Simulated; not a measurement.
## Wannier-function calculation, with input and output: MgAs2C (part 1 of 2)

The run: Wannier-function calculation of MgAs2C (4 atoms in the cell). Method and program: maximally localised Wannier functions of r2SCAN bands, plane waves, PAW, no spin polarisation.

The structure was built on a prototype by a generator; it need not be a known phase. The geometry comes from this level: r2SCAN. It belongs to a series of runs on one base structure; here: all s p, disentangled.

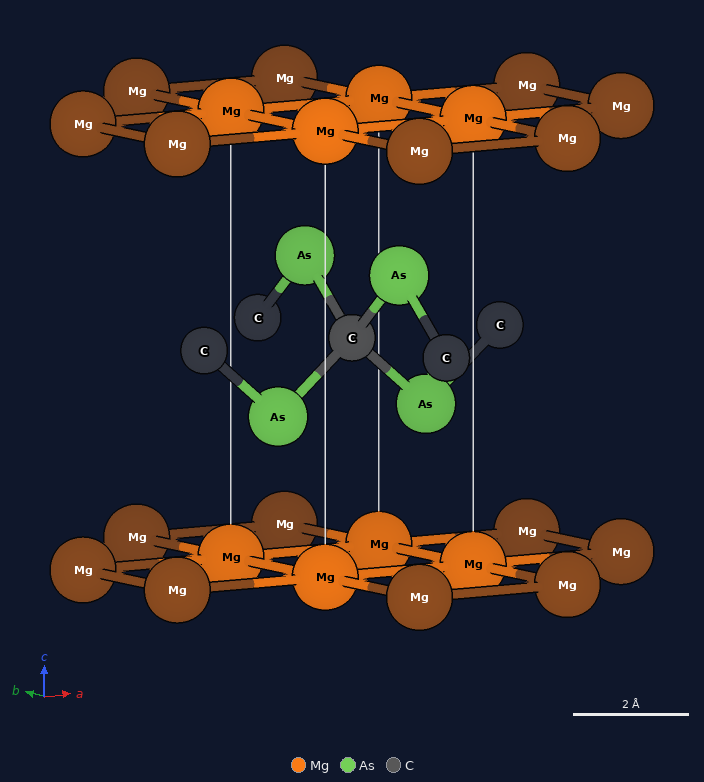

**Figure 1.** The structure (ball-and-stick view of the cell of the calculation, seen at an oblique angle; neighbours outside the cell are drawn fainter). An atom can appear more than once, as a periodic image.

### The input
```yaml
crystal:
  lattice:
    - [3.0514594774, 0.0, 0.0]
    - [0.0, 3.0514594774, 0.0]
    - [0.0, 0.0, 7.8321634665]
  atoms:
    - { symbol: Mg, position: [0.0, 0.0, 0.0] }
    - { symbol: As, position: [0.0, 0.5, 0.337746667] }
    - { symbol: C, position: [0.5, 0.5, 0.5] }
    - { symbol: As, position: [0.5, 0.0, 0.662253333] }
kpoints:
  mp_grid: { grid: [6, 6, 4] }
  band_path:
    path:
      - [[0.0, 0.0, 0.0], [1.330471422586e-49, 0.5, -1.45977793207e-32], [0.5, 0.5, -2.620647619549e-17], [0.0, 0.0, 0.0], [2.641433061531e-34, -3.489065760399e-50, 0.5], [2.641433061531e-34, 0.5, 0.5], [0.5, 0.5, 0.5], [2.641433061531e-34, -3.489065760399e-50, 0.5]]
      - [[1.330471422586e-49, 0.5, -1.45977793207e-32], [2.641433061531e-34, 0.5, 0.5]]
      - [[0.5, 0.5, -2.620647619549e-17], [0.5, 0.5, 0.5]]
    npoints: 10
hamiltonian:
  xc: r2scan
scf:
  occupations: { method: fermi_dirac, width: 0.02 }
  n_extra_bands: 16
output:
  forces: false
  stress: false
  eigenvalues: true
  wannier:
    kmesh: [6, 6, 2]
    projections:
      - { species: C, l: s, shell: 2 }
      - { species: C, l: p, shell: 2 }
      - { species: As, l: s, shell: 4 }
      - { species: As, l: p, shell: 4 }
      - { species: Mg, l: s, shell: 3 }
      - { species: Mg, l: p, shell: 3 }
    minimise: true
    write_hr: true
    conv_tol: 1.0e-08
    max_iter: 3000
    disentanglement: { window: [-14.64, 27.36], frozen_window: [3.36, 12.86] }
  write_density: true
  write_potential: true
  elf: true
  volumetric_format: npy
```

### File wannier.win
```
! dft wannier90 interface
! projections by site (counted from 0) and shell: 2 2S, 2 2P, 1 4S, 3 4S, 1 4P, 3 4P, 0 3S, 0 3P
! states of the run's bands (counted from 1): 1-43
num_bands = 43
num_wann  = 16
num_iter  = 2000
conv_tol = 1e-8
conv_window = 5
dis_win_min = -14.64
dis_win_max = 27.36
dis_froz_min = 3.36
dis_froz_max = 12.86
dis_num_iter = 10000
guiding_centres = true
write_hr = true

begin unit_cell_cart
Ang
             3.0514594774                      0.0                      0.0
                      0.0             3.0514594774                      0.0
                      0.0                      0.0             7.8321634665
end unit_cell_cart

begin atoms_frac
Mg                       0.0                      0.0                      0.0
As                       0.0                      0.5              0.337746667
C                        0.5                      0.5                      0.5
As                       0.5                      0.0              0.662253333
end atoms_frac

mp_grid = 6 6 2
```

Launch command:
```bash
dft run input.yaml --threads 4 --pin off --max-ram 3686MiB --backend cpu --events-out ev --progress --plain --runs-dir out
```

### The program's output
```
Mg: the file doesn't list 3p, so it is added from the neutral free atom; the dataset's partial waves leave at most 1.8e-2 of an orbital's norm unspanned inside its sphere
scf.n_extra_bands = 16 over 22 filled bands (N_el = 44.0): the run solves 38 bands
Engine: dft, x86_64-unknown-linux-gnu
Pseudopotentials: kind: paw
Pseudopotential: Mg, paw, valence charge 10, recommended cutoff 500 eV (meta_gga), Mg.paw
Pseudopotential: As, paw, valence charge 15, recommended cutoff 500 eV (meta_gga), As.paw
Pseudopotential: C, paw, valence charge 4, recommended cutoff 500 eV (meta_gga), C.paw
Functional definition: r2SCAN
  parameter k0 = 0.174
  parameter k1 = 0.065
  parameter a1 = 4.9479
  exchange = r2scan_x(k0 = k0, k1 = k1, a1 = a1)
  correlation = r2scan_c
Crystal: 4 atoms, lattice volume = 72.928 Å³
Basis set: ecut = 500 eV, 1869 PW (Γ), exchange–correlation on 96×96×240 points (64 copies of the dense FFT grid, shifted against one another)
Bands: 38, of which v1, the nominal top of the filled ones, is band 22 counted from 1 (21 counted from 0)
Symmetry: 8 space group operations
Space group: P-4m2 (ITA 115), of the structure as read, at distance tolerance 4.2e-5 Å
k-points: 30 of 144 (time reversal used)
Non-local potential: Mg, projectors of the file, l = 0: 3, l = 1: 2, l = 2: 1
Non-local potential: As, projectors of the file, l = 0: 2, l = 1: 2, l = 2: 3, l = 3: 1
Non-local potential: C, projectors of the file, l = 0: 2, l = 1: 2, l = 2: 1
PAW form: soft (Blöchl's): semilocal exchange-correlation on the pseudo side does not see the compensation charge
PAW frozen core: Mg, regenerated for the run's functional (the file was generated under x = pbe(κ = 0.804, μ = 0.2195149727645171), c = pbe(β = 0.06672455060314922))
PAW frozen core: As, regenerated for the run's functional (the file was generated under x = pbe(κ = 0.804, μ = 0.2195149727645171), c = pbe(β = 0.06672455060314922))
PAW frozen core: C, regenerated for the run's functional (the file was generated under x = pbe(κ = 0.804, μ = 0.2195149727645171), c = pbe(β = 0.06672455060314922))
PAW one-centre angular grid: Mg, 302 points (default); XC on 224 Gauss nodes
PAW one-centre angular grid: As, 590 points (default); XC on 160 Gauss nodes
PAW one-centre angular grid: C, 302 points (default); XC on 239 of its mesh's 2573 points in the sphere
Initial density: superposition of atomic densities (neutral atoms: chi_scale 0, normalization atom), corrected by the library's trained network
Initial wavefunctions: pseudopotential atomic-orbital guess
Functional: x = r2scan, c = r2scan; τ floored in thin density (d = 2e-4 eV/Å³)
SCF iter   1: F=—  HF=-11905.004156 eV  |F-HF|=—  |Δ(HF+E_count)|=         —  Δρ=7.77e-3  dr2=1.21e-1  dr2_τ=8.80e-2  ethr=1.77e-3  ⟨swp⟩=6.0  Hψ=5338  notcnv=0  defer=53
preconditioner: auto → Resta (q_TF=auto, 2.508 Å⁻¹)  ε∞=2.2  [insulator: Δε(μ)=0.064 eV  Ē_g=15.462 eV  σ=0.020 eV  W_gap=0.66  n_scr=18 (ndim 8)  ℏωp=17.2 eV  f_vac=0.000  D(μ)=1.97/eV (n_scr^D=8)  ε∞_Penn≈2.2]
SCF iter   2: F=—  HF=-11905.032439 eV  |F-HF|=—  |Δ(HF+E_count)|=   2.83e-2  Δρ=3.58e-3  dr2=2.64e-2  dr2_τ=1.47e-3  ethr=2.76e-4  ⟨swp⟩=3.0  Hψ=2211  notcnv=0  defer=285
SCF iter   3: F=—  HF=-11905.029489 eV  |F-HF|=—  |Δ(HF+E_count)|=   2.95e-3  Δρ=2.12e-3  dr2=2.81e-3  dr2_τ=7.10e-5  ethr=6.00e-5  ⟨swp⟩=2.2  Hψ=1149  notcnv=0  defer=285
SCF iter   4: F=—  HF=-11905.030402 eV  |F-HF|=—  |Δ(HF+E_count)|=   9.13e-4  Δρ=5.86e-4  dr2=2.84e-4  dr2_τ=6.02e-6  ethr=6.39e-6  ⟨swp⟩=2.1  Hψ=1187  notcnv=0  defer=285
SCF iter   5: F=—  HF=-11905.030470 eV  |F-HF|=—  |Δ(HF+E_count)|=   6.81e-5  Δρ=1.25e-4  dr2=1.69e-5  dr2_τ=2.55e-7  ethr=6.46e-7  ⟨swp⟩=2.0  Hψ=1356  notcnv=0  defer=285
SCF iter   6: F=—  HF=-11905.030473 eV  |F-HF|=—  |Δ(HF+E_count)|=   2.58e-6  Δρ=5.31e-5  dr2=2.11e-6  dr2_τ=1.31e-7  ethr=3.84e-8  ⟨swp⟩=2.0  Hψ=1475  notcnv=0  defer=285
SCF iter   7: F=—  HF=-11905.030473 eV  |F-HF|=—  |Δ(HF+E_count)|=   4.07e-7  Δρ=1.44e-5  dr2=1.55e-7  dr2_τ=1.68e-8  ethr=4.80e-9  ⟨swp⟩=2.6  Hψ=1398  notcnv=0  defer=285
SCF iter   8: F=-11905.030473 eV  HF=-11905.030473 eV  |F-HF|=1.29e-8  |Δ(HF+E_count)|=   4.51e-8  Δρ=3.37e-6  dr2=8.64e-9  dr2_τ=8.28e-11  ethr=2.27e-10  ⟨swp⟩=8.0  Hψ=4654  notcnv=0
SCF 1 converged in 8 iterations: F = -11905.030473 eV  dr2 = 8.64e-9
  greatest PAW one-centre occupation: 1.000 electrons in one spin orbital (limit 2), on the Mg atom at site 0 (counted from 0), in its partial waves of l = 0
```

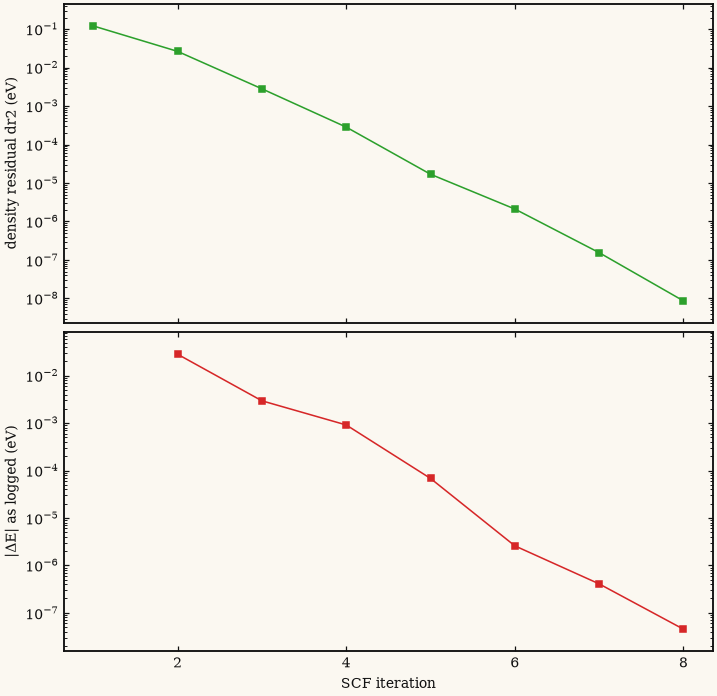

**Figure 2.** Convergence of the self-consistent field: density residual dr2 and size of the energy change against the SCF iteration. The residual falls at every step.

```
NSCF: frozen V_eff on 93 k-points
NSCF: frozen V_eff on 23 k-points
WARN: eigensolver did not converge (k=19): 1 band(s) unlocked after 20 sweeps at ethr=1.73e-12 eV (storage-precision floor; scheduled 1.00e-12 eV) (lowest unlocked band 37, counted from 0; max residual 3.29e-6 eV among the unlocked bands, 3.29e-6 eV over every band; other slots of this pass that fall short are told together in one closing line; warning suppressed until the next SCF loop or pass starts)
WARN: eigensolver did not converge in 2 slots of this pass, the one above among them; of largest residual over every band (k=21): 1 band(s) unlocked (lowest unlocked band 37, counted from 0; max residual 1.58e-5 eV among the unlocked bands, 1.58e-5 eV over every band); of lowest unlocked band (k=19): band 37
the Wannier pass solved 23 of the 72 points of its mesh, and has the states at the others by symmetry: states obtained by the crystal's operations at points that were solved too leave a residual of 2.53e-13 eV (read by the count's bands and the next), within 1.11e-5 eV
NSCF: frozen V_eff on 23 k-points
the Wannier pass solved 23 of the 72 points of its mesh, and has the states at the others by symmetry: states obtained by the crystal's operations at points that were solved too leave a residual of 4.07e-13 eV (read by the count's bands and the next), within 1.11e-5 eV
SCF converged after 8 iterations
Free energy (F): -11905.030473 eV
Harris-Foulkes:  -11905.030473 eV  (|F-HF|=1.29e-8)
Internal energy: -11905.028580 eV  (E = F + TS)
E sigma→0 (E₀):  -11905.029527 eV
Entropy (-TS):   -0.001893 eV (-0.473 meV/atom)
Fermi energy:    9.351246 eV
--- Per-component energies (eV) ---
  E_band       = -876.936189
  E_kinetic    = 367.694271
  E_local      = -5618.058456  (includes V_loc(G=0)·N_el)
  E_nonlocal   = -1216.658218
  E_hartree    = 2728.754565
  E_xc         = -221.531502
  E_vxc        = -272.028731  (∫ρ·V_xc dr)
  E_paw        = -4092.589715  (= ΣΔE_a)
  E_vpaw       = 389.620267  (= ΣTr[D̂ρ^β])
  E_aug_tail   = -0.000010  (compensation charges beyond the density's cutoff)
  E_vtau       = 14.984734  (kinetic-family band-sum trace: ∫τ·v_τ [+ j·A + Jᵃ·Aᵃ] dr)
  E_ewald      = -3849.673718
  E_core_change = -2.965797  (= ΣΔE_core)
  E_smearing   = -0.001893  (= −TS)
  E_closure    = -0.000000  (closes the sum)
  Σ components = -11905.030473   (vs F -11905.030473, Δ=0.00e0)
--- Band table (eV; the first three rows and the last of 30) ---
  k-point 0: bands = ["-70.1295", "-35.2546", "-35.2009", "-35.2009", "-28.0726", "-28.0703", "-28.0279", "-28.0279", "-28.0175", "-28.0151", "-27.9761", "-27.9758", "-27.9630", "-27.9630", "-8.5350", "-4.3639", "0.5474", "5.3555", "5.3738", "5.3738", "6.1998", "11.3557", "11.7005", "11.7005", "11.8289", "14.9295", "15.4216", "15.4216", "16.5581", "18.2413", "19.0334", "19.3199", "21.0285", "21.0285", "23.0327", "23.0963", "23.9139", "23.9139"]
  k-point 1: bands = ["-70.1295", "-35.2546", "-35.2009", "-35.2009", "-28.0726", "-28.0703", "-28.0279", "-28.0279", "-28.0175", "-28.0151", "-27.9760", "-27.9758", "-27.9630", "-27.9630", "-8.5327", "-4.3900", "0.7781", "4.1814", "5.3741", "5.3741", "7.5807", "10.8493", "11.6873", "11.6873", "12.1016", "14.5503", "15.4883", "15.4883", "16.4586", "17.9126", "19.1095", "20.3039", "20.7015", "20.7015", "22.3766", "22.9275", "24.3033", "24.3910"]
```

The run behind this (4 atoms in its input) took 7 s on 4 threads of Intel Xeon 6975P-C (Granite Rapids), with a peak memory of 0.65 GiB. The host was shared with other jobs. The program was a development build.
